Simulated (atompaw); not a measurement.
# Pseudopotential generation for Pd: PAW (atompaw), LDA (PW92)

Task: generate the file, and judge it by its logarithmic derivatives, its ghosts and its cutoff.

Method: atompaw 4.2.0.5, LDA (PW92), scalar-relativistic.

## 1. Settings

The settings as typed:

```json
{
 "element": "palladium (Pd, Z = 46)",
 "type": "PAW",
 "frozen core": "[Ar] 3d10",
 "valence charge": "18",
 "reference configuration": "4s2 4p6 4d10 5s0 5p0",
 "partial waves": "4s (bound): rc 1.15 bohr; 5s (bound, empty): rc 2.25 bohr; 4p (bound): rc 1.40 bohr; 5p (bound, empty): rc 2.25 bohr; 4d (bound): rc 2.25 bohr; 4d channel at 1.25 Ry: rc 1.95 bohr",
 "local potential": "bessel scheme, radius 1.65 bohr",
 "core correction": "smooth core density matched at 2.10 bohr",
 "augmentation charge": "sinc compensation charge, radius 2.10 bohr; PAW radius 2.25 bohr; waves and projectors: custom polynom2 7 10 vanderbiltortho"
}
```

## 2. Generation

The input, Pd.input:

```
Pd 46
LDA-PW scalarrelativistic loggrid 1500 logderivrange -8 5 326
5 5 4 0 0 0
5 0 0
5 1 0
0 0 0
c
c
c
v
v
c
c
v
v
c
v
2
2.25 2.10 1.65 2.10
n
n
y
1.25
n
custom polynom2 7 10 vanderbiltortho sinc
bessel
1.15
2.25
1.40
2.25
2.25
1.95
PWSCFOUT
UPFDX 0.0125d0 UPFXMIN -7.d0 UPFZMESH 46.d0
END
```

On the command line:

```bash
$ atompaw < Pd.input > Pd.log
```

The output, the file Pd (summary file):

```text
 Completed calculations for Pd (AE)

 Exchange-correlation type: LDA, Perdew-Wang correlation

 Radial integration grid is logarithmic 
 r0 =   1.8796965E-04 h =   8.6466038E-03   n =      1500 rmax =   8.0000000E+01

 Scalar relativistic calculation

 AEatom converged in  34 iterations
   nz     =  46.00
   delta  =       3.952471929171E-15

 All Electron Orbital energies:         
  n  l      occupancy      energy
  1  0      2.0000000E+00 -1.7739460E+03
  2  0      2.0000000E+00 -2.5906233E+02
  3  0      2.0000000E+00 -4.6668679E+01
  4  0      2.0000000E+00 -6.2793657E+00
  5  0      0.0000000E+00 -2.6540488E-01
  2  1      6.0000000E+00 -2.3242044E+02
  3  1      6.0000000E+00 -3.7911381E+01
  4  1      6.0000000E+00 -3.7749569E+00
  5  1      0.0000000E+00 -2.6163929E-02
  3  2      1.0000000E+01 -2.3956550E+01
  4  2      1.0000000E+01 -3.1668885E-01

 Total energy
   Total                    :   -10082.26589041905208

 ---
 Completed calculations for Pd (SC)

 Exchange-correlation type: LDA, Perdew-Wang correlation

 Radial integration grid is logarithmic 
 r0 =   1.8796965E-04 h =   8.6466038E-03   n =      1500 rmax =   8.0000000E+01

 Scalar relativistic calculation

 SCatom converged in   5 iterations
   nz     =  46.00
   delta  =       8.546678739950E-19

 Valence Electron Orbital energies:         
  n  l      occupancy      energy
   4  0      2.0000000E+00 -6.2793657E+00
   5  0      0.0000000E+00 -2.6540488E-01
   4  1      6.0000000E+00 -3.7749569E+00
   5  1      0.0000000E+00 -2.6163927E-02
   4  2      1.0000000E+01 -3.1668884E-01

 Total energy
   Total                    :   -10082.26589040095132
   Valence                  :     -502.14125841916234

 PAW parameters: 
       lmax =            2
         rc =    2.2499277125785340     
        irc =         1087
   rc_shape =    2.1177763543851991     
    rc_vloc =    1.6623585874607945     
    rc_core =    2.1177763543851991     
   Vloc: truncated form - Vps(r)=A.sin(qr)/r for r<rc
   Projector type: improved polynomial pseudization + Vanderbilt ortho.
   Sinc^2 compensation charge shape zeroed at   2.1178E+00

 Number of basis functions     6
 No.   n  nodes  l      Energy         Cp coeff         Occ
  1    4    3    0   -0.6279366E+01 -0.2771253E+00  0.2000000E+01
  2    5    4    0   -0.2654049E+00  0.5222492E+01  0.0000000E+00
  3    4    2    1   -0.3774957E+01 -0.4248130E+00  0.6000000E+01
  4    5    3    1   -0.2616393E-01  0.3635421E+02  0.0000000E+00
  5    4    1    2   -0.3166888E+00 -0.2869544E+01  0.1000000E+02
  6  999    2    2    0.1250000E+01 -0.1050494E+01  0.0000000E+00

 Eigenvalues of overlap operator (in the basis of projectors):
    1        3.44150545E-01
    2        8.30283214E-01
    3        5.61470006E+00
    4        8.03340553E+00
    5        3.67149965E+01
    6        4.97139906E+02

 Orbital leakage outside PAW augmentation regions
   orb  is_core?  %out_of_sphere
   1 0    T           0.00
   2 0    T           0.00
   3 0    T           0.00
   4 0    F           0.20
   5 0    F          80.25
   2 1    T           0.00
   3 1    T           0.00
   4 1    F           0.85
   5 1    F          96.35
   3 2    T           0.00
   4 2    F          17.08

 Summary of PAW energies
   Total valence energy     :   -502.14160055384525
   Smooth energy            :     32.80667442548544
   One center               :   -534.94827497933068
   Smooth kinetic           :     44.55963059365503
   Vloc energy              :     -1.25085750948077
   Smooth exch-corr         :    -14.70937719408283
   One-center xc            :   -263.48647755287493
```

Wall time 4.2 s (1 thread, shared host).

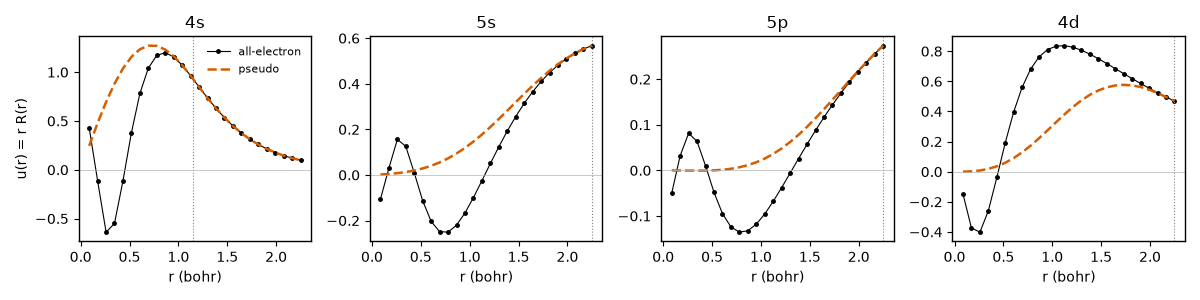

All-electron and pseudo partial waves (4s, 5s, 5p, 4d), with the matching radii dotted. The curves join 26 sampled radii, too few to resolve the innermost nodes.

## 3. Scattering by logarithmic derivatives

Taken from the files of the generation run. The phase is arctan(r·u′/u) with u = r·R, unwrapped, with energies in Ry. A pole is an energy at which the radial function vanishes at the test radius. The pseudo phase is shifted by a multiple of π to meet the all-electron one at the reference energy. Levels narrower than the energy grid can be missing from the poles. The last column is the largest difference on the grid between −1 and +1 Ry.

```tsv
channel	radius (bohr)	reference (Ry)	poles AE	poles PS	window around the reference with phases within 0.05 rad (Ry)	largest difference near zero (rad)
s	2.25	-0.27	-6.23, 3.89	-6.23, 3.64	the whole range	0.007
p	2.25	-0.03	-3.66	-3.66	the whole range	0.000
d	2.25	-0.32	0.26	0.26	below 3.2	0.002
```

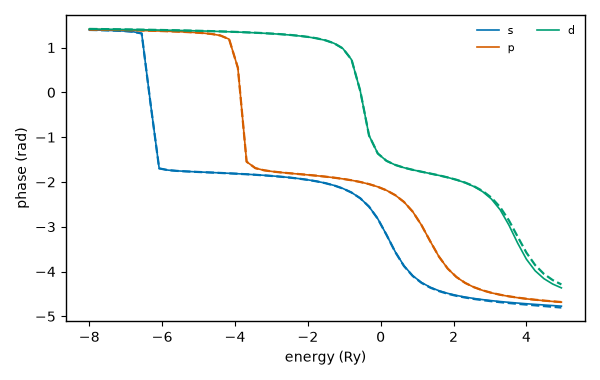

Phases by channel: all-electron solid, pseudo dashed.

## 4. Plane-wave convergence, by spherical Bessel functions

A separate test, outside the generator: the pseudo-atom's Hamiltonian at the reference potential is diagonalised in spherical Bessel functions j_l(qr) that vanish at 20 bohr, with q² up to the cutoff.

All-electron valence levels (Ry): 4s -6.2794, 5s -0.2654, 4p -3.7750, 5p -0.0262, 4d -0.3167. The lowest levels of each channel (Ry) by cutoff; the last column sums, over occupied levels, occupation times the distance from the level at 400 Ry. A positive value at high cutoff is not a bound level.

```csv
cutoff (Ry),s #1,s #2,p #1,p #2,d #1,f #1,Σ f·Δε (mRy)
8,-5.3163,-0.2648,-0.5059,-0.0181,-0.2169,0.1149,22537.7
18,-6.2703,-0.2653,-3.7127,-0.0258,-0.3160,0.1149,398.3
35,-6.2775,-0.2654,-3.7716,-0.0258,-0.3165,0.1149,25.5
55,-6.2790,-0.2654,-3.7728,-0.0258,-0.3166,0.1149,14.5
80,-6.2793,-0.2654,-3.7735,-0.0258,-0.3166,0.1149,9.4
120,-6.2793,-0.2654,-3.7737,-0.0258,-0.3167,0.1149,7.2
200,-6.2794,-0.2654,-3.7744,-0.0258,-0.3167,0.1149,2.7
260,-6.2794,-0.2654,-3.7748,-0.0258,-0.3167,0.1149,0.8
350,-6.2794,-0.2654,-3.7749,-0.0258,-0.3167,0.1149,0.2
400,-6.2794,-0.2654,-3.7749,-0.0258,-0.3167,0.1149,0.0
```

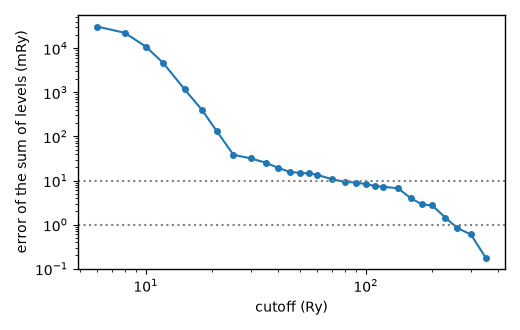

Occupation-weighted error of the valence levels against the cutoff; the dotted lines mark 10 and 1 mRy.

The sum stays within 10 mRy from 80 Ry and within 1 mRy from 260 Ry. The sum leaves out empty levels, which can need more. Ghost test: no level below the all-electron spectrum of its channel (s, p, d, f tested).

## 5. Summary of results

| quantity | value |
| --- | --- |
| cutoffs for 10 and 1 mRy, occupied levels | 80 Ry and 260 Ry |
| bound ghosts | none found |
| largest phase difference near zero energy, channels read | 0.007 rad |
| lowest eigenvalue of the overlap (Bessel basis) | 0.443 (s) |
| share of valence orbitals outside the PAW sphere | 4s 0 %, 5s 80 %, 4p 1 %, 5p 96 %, 4d 17 % |
| UPF file | written |

In words: By its cutoff, 80 Ry for the looser tolerance, it is hard. The tighter tolerance needs 260 Ry, and converged work needs a cutoff nearer that. The slowest occupied level is 4p: taken alone it needs 160 Ry to come within 1 mRy, against 40 Ry for 4s. It is free of bound ghosts as far as tested. Near zero energy the phases of the channels with partial waves agree within 0.007 rad.
